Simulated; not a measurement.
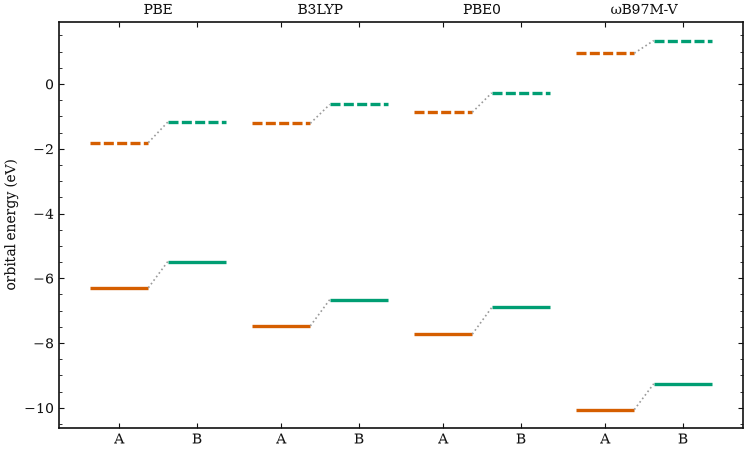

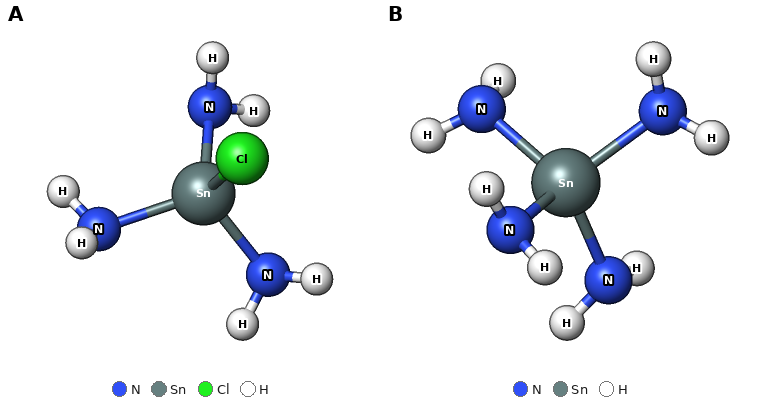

One change: A, SnN₃H₆Cl (SMILES [NH2][Sn]([NH2])([NH2])[Cl]), becomes B, SnN₄H₈ (SMILES [NH2][Sn]([NH2])([NH2])[NH2]). Cl on Sn is replaced by NH₂. HOMO (solid) and LUMO (dashed) computed in def2-TZVPP at PBE0-D4/def2-TZVP geometries, both minima by their frequencies, gas phase. Empty levels above zero depend strongly on the basis.

Q: What does the change do to HOMO and LUMO?

A: PBE: the HOMO rises by 0.81 eV, the LUMO rises by 0.63 eV, and the separation goes from 4.49 to 4.31 eV. B3LYP: the HOMO rises by 0.81 eV, the LUMO rises by 0.58 eV, and the separation goes from 6.26 to 6.03 eV. PBE0: the HOMO rises by 0.82 eV, the LUMO rises by 0.60 eV, and the separation goes from 6.85 to 6.63 eV. ωB97M-V: the HOMO rises by 0.80 eV, the LUMO rises by 0.39 eV, and the separation goes from 11.01 to 10.60 eV.

Q: Do the functionals agree on the effect?

A: They agree on the direction for both levels; the HOMO shift lies between 0.80 and 0.82 eV and the LUMO shift between 0.39 and 0.63 eV, while the separations themselves differ by up to 6.5 eV between functionals.

Note: core potentials past krypton; spin-orbit coupling is left out, and with Sn it can shift these values.
